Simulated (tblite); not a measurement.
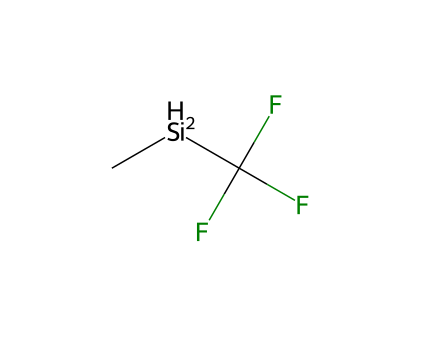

Simulated data, not a measurement (program: tblite).

2D structure.

**Give its SMILES.**

C[SiH2]C(F)(F)F

**Give the formula, hydrogens included.**

C2H5F3Si.

**An optimisation with GFN2-xTB gave a structure of which point group?**

Cs.

Timing: the GFN2-xTB harmonic vibrations run behind this (11 atoms in its input) took 0.2 s (wall time) on one thread of Arm Neoverse V2, with a peak memory of 0.18 GiB. The host was shared with other jobs, which can slow a run.
